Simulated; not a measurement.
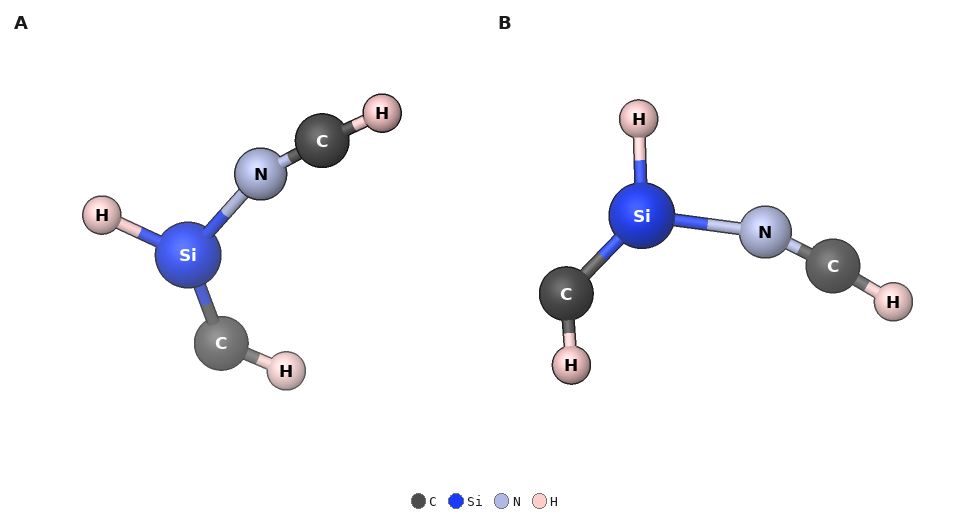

Distant atoms are faded towards the background colour. The geometry was computed by an optimisation with PBE0-D4/def2-TZVP. No frequency run is at hand to confirm it as a minimum.

Question: Are A and B the same structure? If not, how do they differ?

Answer: Yes. They are the same structure, C2H3NSi, seen from two directions. With point group Cs it is achiral, so its mirror image would be the same too.

Timing: the PBE0-D4/def2-TZVP run behind this (7 atoms in its input) took 16 s of wall time on 2 threads of Intel Xeon 6975P-C. The host was shared, so the time is rough. The program was a development build.
